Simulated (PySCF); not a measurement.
**Run report: Ge³⁺, atomic calculation**

- system: Ge³⁺, configuration 1s2 2s2 2p6 3s2 3p6 3d10 4s1, multiplicity 2.
- method: unrestricted r2SCAN, x2c-TZVPPall, spin-free X2C-1e, Gaussian nucleus (PySCF)

### Summary

| quantity | value |
| --- | --- |
| outcome | converged |
| total energy | −2096.5622 hartree |
| ⟨S²⟩ | 0.751 |
| SCF iterations | 5 |
| hardware | 1 CPU thread, shared host |

### Input file
```python
from pyscf import gto, scf, dft, mp, cc
import basis_set_exchange as bse
mol = gto.M(atom="Ge 0 0 0", charge=3, spin=1, symmetry="D2h",
            basis=gto.basis.parse(bse.get_basis("x2c-TZVPPall", elements=["Ge"], fmt="nwchem")),
            nucmod="G")
mf = dft.UKS(mol, xc="R2SCAN").sfx2c1e()
mf.irrep_nelec = {'Ag': (6, 5), 'B1g': (1, 1), 'B2g': (1, 1), 'B3g': (1, 1), 'B1u': (2, 2), 'B2u': (2, 2), 'B3u': (2, 2)}
mf.kernel()
```

The script is an equivalent of what the driver set up; the driver started from orbitals of its own, so the log can be shorter than this script's would be, and it computed the properties (radii, ⟨L²⟩, response) afterwards. It held the occupations shell by shell, which the script's counts by irreducible representation don't always enforce.

### The program's output (extracts)
```
damping factor = 0
level_shift factor = 0
DIIS = <class 'pyscf.scf.diis.CDIIS'>
diis_start_cycle = 1
diis_space = 10
diis_damp = 0
SCF conv_tol = 1e-09
SCF conv_tol_grad = None
number electrons alpha = 15  beta = 14
XC functionals = R2SCAN
    J. W. Furness, A. D. Kaplan, J. Ning, J. P. Perdew, and J. Sun.,  J. Phys. Chem. Lett. 11, 8208-8215 (2020)
    J. W. Furness, A. D. Kaplan, J. Ning, J. P. Perdew, and J. Sun.,  J. Phys. Chem. Lett. 11, 9248-9248 (2020)
    J. W. Furness, A. D. Kaplan, J. Ning, J. P. Perdew, and J. Sun.,  J. Phys. Chem. Lett. 11, 8208-8215 (2020)
    J. W. Furness, A. D. Kaplan, J. Ning, J. P. Perdew, and J. Sun.,  J. Phys. Chem. Lett. 11, 9248-9248 (2020)
cycle= 1 E= -2096.56026680701  delta_E= -0.00527  |g|= 0.126  |ddm|= 0.144
cycle= 2 E= -2096.55991866613  delta_E= 0.000348  |g|= 0.138  |ddm|= 0.0881
cycle= 3 E= -2096.56217939613  delta_E= -0.00226  |g|= 0.000638  |ddm|= 0.0416
cycle= 4 E= -2096.56217971823  delta_E= -3.22e-07  |g|= 4.09e-05  |ddm|= 0.00333
cycle= 5 E= -2096.56217971873  delta_E= -4.94e-10  |g|= 6.8e-06  |ddm|= 9.07e-05
converged SCF energy = -2096.56217971873  <S^2> = 0.75072573  2S+1 = 2.0007256
```

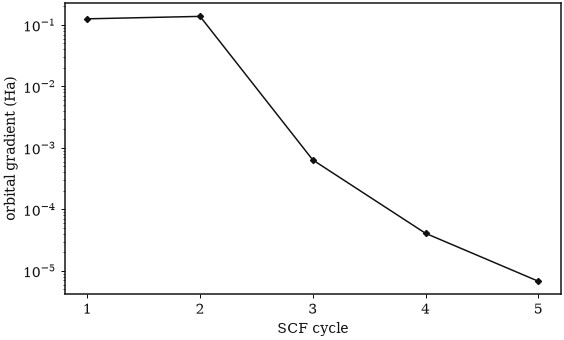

Figure 1. Convergence: orbital gradient against the SCF cycle. The residual falls almost steadily, with no more than small rises or pauses. It goes from 0.13 to 6.8×10⁻⁶ in 5 steps.

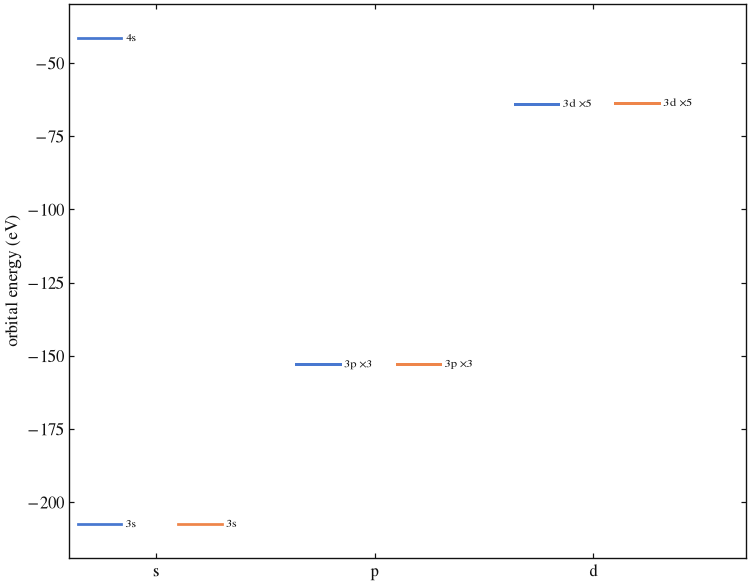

Figure 2. Orbital energies of the mean field, from the top down to −207.5 eV, by angular momentum, α spin at the left of each column and β at the right; ×n counts the orbitals under one label. The highest filled orbital is 4s α at −41.5 eV, the lowest empty one s β at −38.3 eV.
